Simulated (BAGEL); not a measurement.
# HF/3-21G (density fitting with qzvpp-jkfit) run of C3H2ClF (SMILES FC1(Cl)C=C1)

What is the vertical ionisation energy of C3H2ClF at HF/3-21G (density fitting with qzvpp-jkfit)? 

The calculation is run with BAGEL 1.2.2.

5 further runs of the same task are left out: 3 that didn't finish, 2 set aside as unsound or not needed. Runs told in other sessions of the task aren't counted.

## 1. The structure to begin with

The species is C3H2ClF (7 atoms), meant as a singlet with charge 0. SMILES: `FC1(Cl)C=C1`. The shape is that of a GFN2-xTB optimisation.

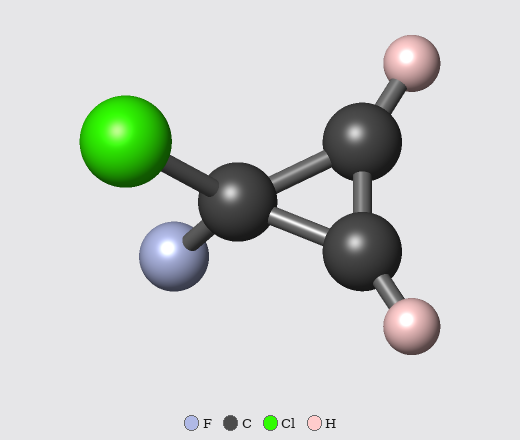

The structure, seen from a chosen angle (fluorine light blue, carbon dark grey, chlorine green, hydrogen pink).

## 2. A single-point energy at HF/3-21G (density fitting with qzvpp-jkfit)

Input file input.json:

```json
{ "bagel": [

{
  "title": "molecule",
  "basis": "3-21g",
  "df_basis": "qzvpp-jkfit",
  "angstrom": true,
  "geometry": [
    { "atom": "F", "xyz": [      -0.397780,      -1.782630,       0.122830 ] },
    { "atom": "C", "xyz": [       0.191400,      -0.556210,       0.254870 ] },
    { "atom": "Cl", "xyz": [       1.625950,      -0.719060,       1.274930 ] },
    { "atom": "C", "xyz": [      -0.629560,       0.664080,       0.230480 ] },
    { "atom": "C", "xyz": [       0.101430,       0.427680,      -0.835110 ] },
    { "atom": "H", "xyz": [      -1.326680,       1.267200,       0.758710 ] },
    { "atom": "H", "xyz": [       0.435240,       0.698940,      -1.806710 ] }
  ]
},

{ "title": "hf" },

{ "title": "print", "file": "orbitals.molden", "orbitals": true }

]}
```

Command:

```console
BAGEL_NUM_THREADS=1 BAGEL input.json > input.out
```

The log of the run:

```text
* using 1 threads per process

  ===============================================================
  ===============================================================

  *** Geometry ***

  { "atom" : "F", "xyz" : [     -0.751695,     -3.368682,      0.232115 ] },
  { "atom" : "C", "xyz" : [      0.361694,     -1.051085,      0.481634 ] },
  { "atom" : "Cl", "xyz" : [      3.072600,     -1.358826,      2.409269 ] },
  { "atom" : "C", "xyz" : [     -1.189696,      1.254929,      0.435544 ] },
  { "atom" : "C", "xyz" : [      0.191675,      0.808198,     -1.578129 ] },
  { "atom" : "H", "xyz" : [     -2.507062,      2.394661,      1.433754 ] },
  { "atom" : "H", "xyz" : [      0.822484,      1.320805,     -3.414187 ] },

  Number of auxiliary basis functions:      466

  Since a DF basis is specified, we compute 2- and 3-index integrals:
    o Being stored without compression. Storage requirement is 0.010 GB

  Number of basis functions:       53
  Number of electrons      :       46

    * METHOD: MOLECULE                             0.16

  *** RHF ***

  === Nuclear Repulsion ===
   204.1053523775

      * DIIS with orbital gradients will be used.

  === RHF iteration (3-21g) ===
      0       -670.08092729          0.02088482           0.04
      1       -670.16812729          0.01154995           0.03
      2       -670.19304561          0.00177123           0.03
      3       -670.19433240          0.00024954           0.03
      4       -670.19437495          0.00010113           0.03
      5       -670.19438025          0.00002493           0.03
      6       -670.19438059          0.00000739           0.03
      7       -670.19438062          0.00000183           0.03
      8       -670.19438062          0.00000068           0.03
      9       -670.19438063          0.00000030           0.03
     10       -670.19438063          0.00000007           0.03
     11       -670.19438062          0.00000003           0.03
     12       -670.19438062          0.00000001           0.03
    * SCF iteration converged.

    * Permanent dipole moment:
           (    0.478241,    -1.173483,     0.588484) a.u.

    * METHOD: HF                                   0.55

    * METHOD: PRINT                                0.01

  ===============================================================
```

Run time: 0.85 s. Hardware: 1 thread of Arm Neoverse V1, shared host; peak memory 0.083 GiB.

## 3. The doublet cation

input.json: that of step 2 with these lines changed.

```diff
@@ -18,5 +18,13 @@
 
-{ "title": "hf" },
+{
+  "title": "uhf",
+  "charge": 1,
+  "nopen": 1
+},
 
-{ "title": "print", "file": "orbitals.molden", "orbitals": true }
+{
+  "title": "print",
+  "file": "orbitals.molden",
+  "orbitals": true
+}
```

Command:

```console
BAGEL_NUM_THREADS=1 BAGEL input.json > input.out
```

The log of the run:

```text
* using 1 threads per process

  ===============================================================
  ===============================================================

  *** Geometry ***

  { "atom" : "F", "xyz" : [     -0.751695,     -3.368682,      0.232115 ] },
  { "atom" : "C", "xyz" : [      0.361694,     -1.051085,      0.481634 ] },
  { "atom" : "Cl", "xyz" : [      3.072600,     -1.358826,      2.409269 ] },
  { "atom" : "C", "xyz" : [     -1.189696,      1.254929,      0.435544 ] },
  { "atom" : "C", "xyz" : [      0.191675,      0.808198,     -1.578129 ] },
  { "atom" : "H", "xyz" : [     -2.507062,      2.394661,      1.433754 ] },
  { "atom" : "H", "xyz" : [      0.822484,      1.320805,     -3.414187 ] },

  Number of auxiliary basis functions:      466

  Since a DF basis is specified, we compute 2- and 3-index integrals:
    o Being stored without compression. Storage requirement is 0.010 GB

  Number of basis functions:       53
  Number of electrons      :       46

    * METHOD: MOLECULE                             0.16

  *** Open-shell HF ***

  === Nuclear Repulsion ===
   204.1053523775

      * DIIS with orbital gradients will be used.

  === UHF iteration (3-21g) ===
      0       -669.60926029          0.05022162           0.07
      1       -669.72603871          0.03598512           0.07
      2       -669.76501814          0.02343380           0.07
      3       -669.79418767          0.00154525           0.07
      4       -669.79542957          0.00118938           0.07
      5       -669.79599637          0.00111502           0.07
      6       -669.79680862          0.00116474           0.07
      7       -669.79155864          0.00162198           0.07
      8       -669.79322595          0.00136717           0.07
      9       -669.79262418          0.00166607           0.07
[... 52 lines of this table left out ...]
     62       -669.80760863          0.00000003           0.07
     63       -669.80760863          0.00000002           0.07
     64       -669.80760863          0.00000001           0.07
     65       -669.80760863          0.00000001           0.07
    * SCF iteration converged.

    * S^2 (UHF) is 0.7571

    * Permanent dipole moment:
           (   -0.516076,    -1.386296,    -0.046616) a.u.

    * METHOD: UHF                                  4.48

    * METHOD: PRINT                                0.01

  ===============================================================
```

Wall time 4.8 s (1 thread of Arm Neoverse V1, shared host); peak memory 0.082 GiB.

## 4. Outcome

At HF/3-21G (density fitting with qzvpp-jkfit):

| quantity | value |
| --- | --- |
| singlet C3H2ClF: total energy | -670.19438 Eh |
| singlet C3H2ClF: dipole moment | 3.55 D |
| singlet C3H2ClF: HOMO energy | -11.46 eV |
| singlet C3H2ClF: LUMO energy | 3.51 eV |
| singlet C3H2ClF: HOMO–LUMO gap | 14.97 eV |
| doublet cation: total energy | -669.80761 Eh |
| doublet cation: ⟨S²⟩ | 0.757 |
| vertical ionisation energy (to the doublet cation) | 10.525 eV |

**Reading.** Removing an electron at fixed nuclei costs 10.52 eV (243 kcal/mol). −ε(HOMO) before ionisation, 11.46 eV, is 0.93 eV above this ionisation energy.
